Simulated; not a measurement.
**HSe2: geometry relaxation (part 1 of 3)**

HSe2 (12 atoms in the cell), computed with DFT with LDA, PAW plane waves, no spin polarisation.

The structure is a generated one, with these elements put on the sites of a known structure type; it need not be a known phase. The run did not end well.

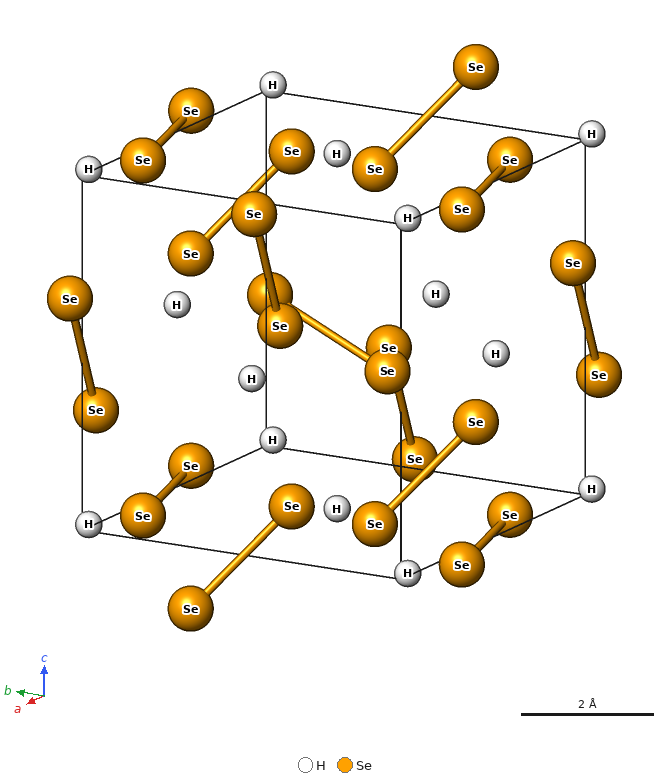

Figure 1. The starting structure (ball-and-stick view of the cell of the calculation, seen at an oblique angle).

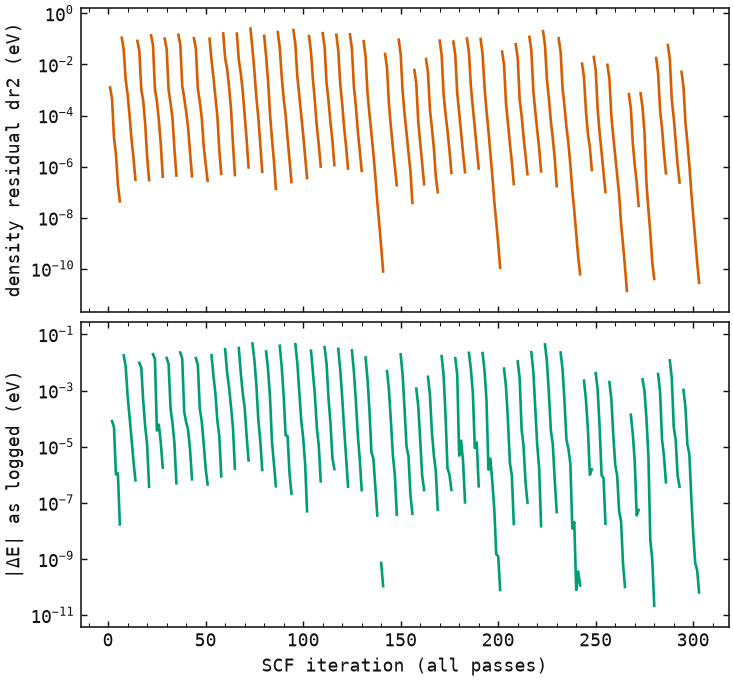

Figure 2. Convergence of the self-consistent field: density residual dr2 and size of the energy change against the SCF iteration. The dotted lines part the SCF passes of the relaxation: geometry steps, rejected trials and re-solves on a re-selected basis. The 40 passes take 6 to 12 iterations each, 303 in all.

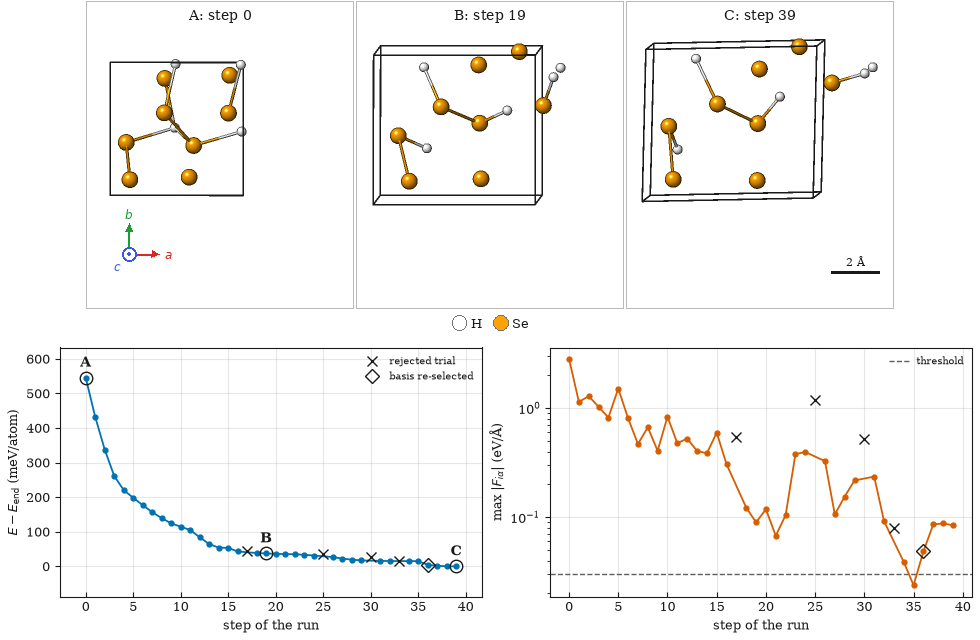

Figure 3. Frames of the relaxation (ball-and-stick view of the cell of the calculation, set on other vectors, along the c axis) above the curves, on which the letters mark them (the first geometry is step 0 here and step 1 in the log).

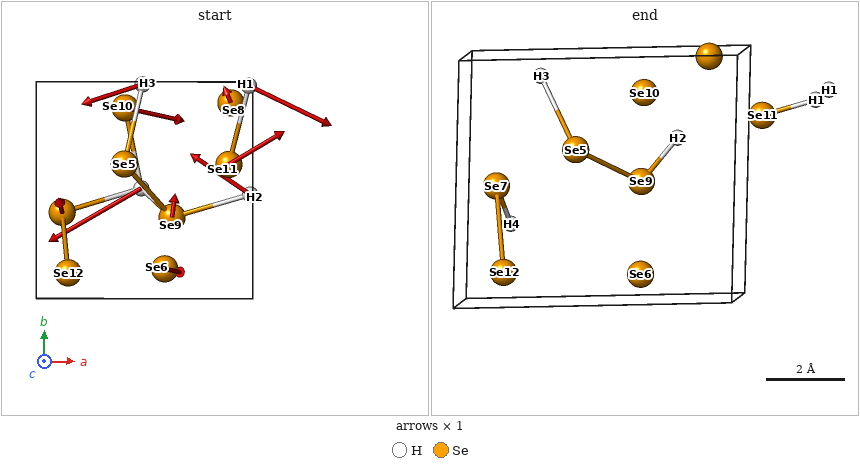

Figure 4. Before (left) and after (right) the relaxation, at one scale (ball-and-stick view of the cell of the calculation, set on other vectors, along the c axis). The red arrows give the displacements (without the part carried along by the change of the cell), at true length. The relaxation stopped without meeting its thresholds, so the last structure isn't shown to be converged. The atom that moves furthest relative to the cell is H4 (2.79 Å). By element the largest moves are H 2.79 Å, Se 1.84 Å. The volume changes by +36.8 %, with a 5.601 → 7.214 Å (+28.8 %), b 5.604 → 6.415 Å (+14.5 %), c 5.609 → 5.263 Å (−6.2 %), α 90.0° → 95.2°, β 90.0° → 96.5°, γ 90.1° → 87.4°. Distances before and after: H4–Se10 2.177 → 4.892 Å, H2–Se12 2.276 → 4.366 Å, H4–Se9 2.224 → 3.860 Å, Se6–Se8 3.401 → 2.377 Å. New bonds form: H1–Se11 (2.21 → 1.51 Å), H2–Se9 (2.21 → 1.52 Å), H3–Se12 (2.11 → 1.56 Å), H4–Se7 (2.23 → 1.51 Å). Among the angles that change: Se5–H3–Se12 93.2° → 162.3°, H3–Se12–Se7 92.7° → 127.2°, Se11–Se7–Se12 147.9° → 174.3°. The space group stays P1 (No. 1). After 38 geometry steps the energy has fallen by 546 meV per atom. Largest force component: 2.8 eV/Å at the start, 0.084 eV/Å at the end. Pressure: 5.61 GPa at the start and −0.19 GPa at the end. The line search rejected the trial steps at points 17, 25, 30, 33 (counted from 0) and went back. 1 further SCF at an unchanged geometry re-selected the plane-wave basis for the new cell. (Atoms are counted from 1 in the order of the input.)

The input that produced these results follows, with the program's output.

### The input
```yaml
crystal:
  lattice:
    - [5.60885396, 0.00227221, -0.00063353]
    - [0.00227221, 5.60118934, 0.00312021]
    - [-0.00063353, 0.00312021, 5.60430362]
  atoms:
    - { symbol: H, position: [0.99425, 0.982323, 0.017269] }
    - { symbol: H, position: [0.504033, 0.988196, 0.519257] }
    - { symbol: H, position: [0.496163, 0.491145, 0.011317] }
    - { symbol: H, position: [0.969717, 0.48529, 0.491114] }
    - { symbol: Se, position: [0.368662, 0.406989, 0.37928] }
    - { symbol: Se, position: [0.114174, 0.593552, 0.862593] }
    - { symbol: Se, position: [0.858621, 0.119928, 0.602112] }
    - { symbol: Se, position: [0.582894, 0.898996, 0.09632] }
    - { symbol: Se, position: [0.624449, 0.627539, 0.624574] }
    - { symbol: Se, position: [0.882019, 0.411051, 0.120153] }
    - { symbol: Se, position: [0.11604, 0.889558, 0.380647] }
    - { symbol: Se, position: [0.414072, 0.147575, 0.881668] }
kpoints:
  mp_grid: { grid: [3, 3, 3], shift: [0.0, 0.0, 0.0] }
magnetization:
  spin_polarized: false
scf:
  occupations: { method: methfessel_paxton, width: 0.2231 }
  lower_state_search: "off"
hamiltonian:
  pseudopotentials: { kind: paw }
  xc: lda
basis:
  ecutwfc: 420
  fft_grid_basis: typed
relax:
  max_steps: 40
  cell: { p_target: 0.0 }
  f_tol: 0.03
output:
  forces: true
  stress: true
  eigenvalues: true
  bader: false
  populations: true
  elf: true
  write_potential: true
  volumetric_format: npy
  dos:
    e_range: [-12, 8]
    de: 0.05
    projected: { site_lists: { H: [H], Se: [Se] } }
  write_density: true
checkpoint:
  read: saved_state
```

Launch command:
```bash
dft run input.yaml --threads 2 --pin off --max-ram 3584MiB --backend cpu --events-out ev --progress --plain --runs-dir out
```

### Output
```
Engine: dft, aarch64-unknown-linux-gnu
Pseudopotentials: kind: paw
Pseudopotential: H, paw, valence charge 1, recommended cutoff 420 eV (normal), H.paw
Pseudopotential: Se, paw, valence charge 16, recommended cutoff 420 eV (normal), Se.paw
Functional definition: SPW92
  exchange = slater_x
  correlation = pw_c
Crystal: 12 atoms, lattice volume = 176.066 Å³
Basis set: ecut = 420 eV, 3407 PW (Γ)
Bands: 80, of which v1, the nominal top of the filled ones, is band 66 counted from 1 (65 counted from 0)
Symmetry: 1 space group operations
Space group: P1 (ITA 1), of the structure as read, at distance tolerance 5.6e-5 Å
k-points: 14 of 27 (time reversal used)
Non-local potential: H, projectors of the file, l = 0: 2, l = 1: 1
Non-local potential: Se, projectors of the file, l = 0: 2, l = 1: 2, l = 2: 3, l = 3: 1
PAW form: soft (Blöchl's): semilocal exchange-correlation on the pseudo side does not see the compensation charge
PAW frozen core: Se, regenerated for the run's functional, and the local potential with it (the file was generated under x = pbe(κ = 0.804, μ = 0.2195149727645171), c = pbe(β = 0.06672455060314922))
PAW one-centre angular grid: H, 110 points (default); XC on 64 Gauss nodes
PAW one-centre angular grid: Se, 590 points (default); XC on 64 Gauss nodes
Initial density: read from a saved state, or passed on in memory by an earlier SCF of this step, an earlier step, the calling program or the single point that the run made first
Initial wavefunctions: pseudopotential atomic-orbital guess
Functional: x = slater, c = lda
iter 1 solved again at ethr=1.08e-6 eV; its pass at ethr=3.10e-3 eV (dr2=1.43e-3 eV) is discarded
SCF iter   1: F=—  HF=-43120.824951 eV  |F-HF|=—  |Δ(HF+E_count)|=         —  Δρ=8.40e-4  dr2=1.25e-3  ethr=1.08e-6  ⟨swp⟩=2.0  Hψ=6372  notcnv=0
preconditioner: auto → Kerker (q_TF=auto, 2.600 Å⁻¹)  [metal: Δε(μ)=0.043 eV  Ē_g=10.341 eV  σ=0.223 eV  W_gap=0.16  n_scr=56 (ndim 8)  ℏωp=20.2 eV  f_vac=0.000  D(μ)=8.33/eV (n_scr^D=80)]
SCF iter   2: F=—  HF=-43120.824870 eV  |F-HF|=—  |Δ(HF+E_count)|=   8.16e-5  S|Δr|=    0.00e0  Δρ=4.89e-4  dr2=4.61e-4  ethr=9.48e-7  ⟨swp⟩=1.0  Hψ=1120  notcnv=0
SCF iter   3: F=—  HF=-43120.824819 eV  |F-HF|=—  |Δ(HF+E_count)|=   5.04e-5  S|Δr|=    0.00e0  Δρ=9.32e-5  dr2=1.38e-5  ethr=3.49e-7  ⟨swp⟩=2.0  Hψ=1456  notcnv=0
SCF iter   4: F=—  HF=-43120.824818 eV  |F-HF|=—  |Δ(HF+E_count)|=   1.04e-6  S|Δr|=    0.00e0  Δρ=3.64e-5  dr2=3.14e-6  ethr=1.04e-8  ⟨swp⟩=2.0  Hψ=2047  notcnv=0
SCF iter   5: F=—  HF=-43120.824817 eV  |F-HF|=—  |Δ(HF+E_count)|=   1.15e-6  S|Δr|=    0.00e0  Δρ=9.92e-6  dr2=2.00e-7  ethr=2.38e-9  ⟨swp⟩=2.0  Hψ=2044  notcnv=0
SCF iter   6: F=-43120.824817 eV  HF=-43120.824817 eV  |F-HF|=5.15e-8  |Δ(HF+E_count)|=   1.72e-8  S|Δr|=    0.00e0  Δρ=3.85e-6  dr2=4.34e-8  ethr=7.58e-11  ⟨swp⟩=9.5  Hψ=7687  notcnv=0
SCF 1 converged in 6 iterations: F = -43120.824817 eV  dr2 = 4.34e-8
  greatest PAW one-centre occupation: 1.000 electrons in one spin orbital (limit 2), on the Se atom at site 11 (counted from 0), in its partial waves of l = 2
relax step   1: F+E_penalty+E_count = -43120.82481720 eV  Δ(F+E_penalty+E_count) = +0.000e0 eV  max|allowed force component| = 2.837e0 eV/Å  Δτ_max = 0.0000 Å  P = +5.606 GPa  Ω = 176.066 Å³  (6 SCF iters, dr2 threshold 1.00e-7 eV, accepted)
Crystal: 12 atoms, lattice volume = 188.614 Å³
Basis set: ecut = 420 eV, 3737 PW (Γ)
Initial density: handed on by an earlier stage of this run
Initial wavefunctions: those handed on with the density
iter 1 solved again at ethr=8.43e-5 eV; its pass at ethr=3.10e-3 eV (dr2=1.11e-1 eV) is discarded
SCF iter   1: F=—  HF=-43122.209262 eV  |F-HF|=—  |Δ(HF+E_count)|=         —  Δρ=7.96e-3  dr2=1.11e-1  ethr=8.43e-5  ⟨swp⟩=1.8  Hψ=5601  notcnv=0
preconditioner: auto → Kerker (q_TF=auto, 2.571 Å⁻¹)  [metal: Δε(μ)=0.023 eV  Ē_g=10.048 eV  σ=0.223 eV  W_gap=0.09  n_scr=56 (ndim 8)  ℏωp=19.5 eV  f_vac=0.000  D(μ)=8.22/eV (n_scr^D=80)]
SCF iter   2: F=—  HF=-43122.191392 eV  |F-HF|=—  |Δ(HF+E_count)|=   1.79e-2  S|Δr|=    0.00e0  Δρ=4.63e-3  dr2=3.67e-2  ethr=8.42e-5  ⟨swp⟩=1.0  Hψ=1120  notcnv=0
SCF iter   3: F=—  HF=-43122.184234 eV  |F-HF|=—  |Δ(HF+E_count)|=   7.16e-3  S|Δr|=    0.00e0  Δρ=9.04e-4  dr2=2.44e-3  ethr=2.78e-5  ⟨swp⟩=2.0  Hψ=1531  notcnv=0
SCF iter   4: F=—  HF=-43122.183602 eV  |F-HF|=—  |Δ(HF+E_count)|=   6.33e-4  S|Δr|=    0.00e0  Δρ=4.60e-4  dr2=6.64e-4  ethr=1.85e-6  ⟨swp⟩=2.0  Hψ=2004  notcnv=0
SCF iter   5: F=—  HF=-43122.183487 eV  |F-HF|=—  |Δ(HF+E_count)|=   1.15e-4  S|Δr|=    0.00e0  Δρ=1.60e-4  dr2=9.98e-5  ethr=5.03e-7  ⟨swp⟩=2.0  Hψ=1954  notcnv=0
SCF iter   6: F=—  HF=-43122.183468 eV  |F-HF|=—  |Δ(HF+E_count)|=   1.92e-5  S|Δr|=    0.00e0  Δρ=5.29e-5  dr2=1.15e-5  ethr=7.56e-8  ⟨swp⟩=2.0  Hψ=1754  notcnv=0
SCF iter   7: F=—  HF=-43122.183465 eV  |F-HF|=—  |Δ(HF+E_count)|=   3.02e-6  S|Δr|=    0.00e0  Δρ=2.57e-5  dr2=2.17e-6  ethr=8.68e-9  ⟨swp⟩=2.0  Hψ=2047  notcnv=0
SCF iter   8: F=-43122.183464 eV  HF=-43122.183464 eV  |F-HF|=2.38e-7  |Δ(HF+E_count)|=   6.42e-7  S|Δr|=    0.00e0  Δρ=7.85e-6  dr2=3.05e-7  ethr=9.09e-10  ⟨swp⟩=12.4  Hψ=11190  notcnv=0
SCF 2 converged in 8 iterations: F = -43122.183464 eV  dr2 = 3.05e-7
relax step   2: F+E_penalty+E_count = -43122.18346362 eV  Δ(F+E_penalty+E_count) = -1.359e0 eV  max|allowed force component| = 1.142e0 eV/Å  Δτ_max = 0.1950 Å  P = -1.001 GPa  Ω = 188.614 Å³  energy of the carried Pulay correction = -4.732e-3 eV  (8 SCF iters, dr2 threshold 1.20e-6 eV, accepted)
[... from here on the SCF iterations and repeated set-up lines of each step are left out, up to the last step ...]
SCF 3 converged in 7 iterations: F = -43123.317752 eV  dr2 = 2.95e-7
relax step   3: F+E_penalty+E_count = -43123.31775156 eV  Δ(F+E_penalty+E_count) = -1.134e0 eV  max|allowed force component| = 1.290e0 eV/Å  Δτ_max = 0.1951 Å  P = -0.512 GPa  Ω = 189.724 Å³  energy of the carried Pulay correction = -5.135e-3 eV  (7 SCF iters, dr2 threshold 1.20e-6 eV, accepted)
SCF 4 converged in 7 iterations: F = -43124.234727 eV  dr2 = 4.02e-7
relax step   4: F+E_penalty+E_count = -43124.23472661 eV  Δ(F+E_penalty+E_count) = -9.170e-1 eV  max|allowed force component| = 1.030e0 eV/Å  Δτ_max = 0.1941 Å  P = +1.421 GPa  Ω = 192.792 Å³  energy of the carried Pulay correction = -6.236e-3 eV  (7 SCF iters, dr2 threshold 1.20e-6 eV, accepted)
SCF 5 converged in 7 iterations: F = -43124.724137 eV  dr2 = 4.47e-7
relax step   5: F+E_penalty+E_count = -43124.72413653 eV  Δ(F+E_penalty+E_count) = -4.894e-1 eV  max|allowed force component| = 8.212e-1 eV/Å  Δτ_max = 0.2000 Å  P = +1.146 GPa  Ω = 197.463 Å³  energy of the carried Pulay correction = -7.879e-3 eV  (7 SCF iters, dr2 threshold 1.20e-6 eV, accepted)
SCF 6 converged in 8 iterations: F = -43124.993479 eV  dr2 = 4.17e-7
relax step   6: F+E_penalty+E_count = -43124.99347854 eV  Δ(F+E_penalty+E_count) = -2.693e-1 eV  max|allowed force component| = 1.514e0 eV/Å  Δτ_max = 0.1903 Å  P = +0.804 GPa  Ω = 203.655 Å³  energy of the carried Pulay correction = -9.994e-3 eV  (8 SCF iters, dr2 threshold 1.20e-6 eV, accepted)
SCF 7 converged in 8 iterations: F = -43125.246703 eV  dr2 = 2.80e-7
relax step   7: F+E_penalty+E_count = -43125.24670290 eV  Δ(F+E_penalty+E_count) = -2.532e-1 eV  max|allowed force component| = 8.070e-1 eV/Å  Δτ_max = 0.2000 Å  P = +0.408 GPa  Ω = 207.523 Å³  energy of the carried Pulay correction = -1.128e-2 eV  (8 SCF iters, dr2 threshold 1.20e-6 eV, accepted)
SCF 8 converged in 7 iterations: F = -43125.490555 eV  dr2 = 5.16e-7
relax step   8: F+E_penalty+E_count = -43125.49055496 eV  Δ(F+E_penalty+E_count) = -2.439e-1 eV  max|allowed force component| = 4.693e-1 eV/Å  Δτ_max = 0.1954 Å  P = -0.232 GPa  Ω = 211.542 Å³  energy of the carried Pulay correction = -1.259e-2 eV  (7 SCF iters, dr2 threshold 1.20e-6 eV, accepted)
SCF 9 converged in 7 iterations: F = -43125.698557 eV  dr2 = 4.68e-7
relax step   9: F+E_penalty+E_count = -43125.69855696 eV  Δ(F+E_penalty+E_count) = -2.080e-1 eV  max|allowed force component| = 6.677e-1 eV/Å  Δτ_max = 0.1950 Å  P = -0.046 GPa  Ω = 216.470 Å³  energy of the carried Pulay correction = -1.416e-2 eV  (7 SCF iters, dr2 threshold 1.20e-6 eV, accepted)
SCF 10 converged in 7 iterations: F = -43125.881384 eV  dr2 = 9.31e-7
relax step  10: F+E_penalty+E_count = -43125.88138367 eV  Δ(F+E_penalty+E_count) = -1.828e-1 eV  max|allowed force component| = 4.062e-1 eV/Å  Δτ_max = 0.1961 Å  P = +0.044 GPa  Ω = 220.134 Å³  energy of the carried Pulay correction = -1.530e-2 eV  (7 SCF iters, dr2 threshold 1.20e-6 eV, accepted)
SCF 11 converged in 7 iterations: F = -43125.994726 eV  dr2 = 6.30e-7
```

Timing: the run behind this (12 atoms in its input) lasted 11 min of wall time on 2 threads of Arm Neoverse V2. The host was shared with other jobs. The program was a development build.
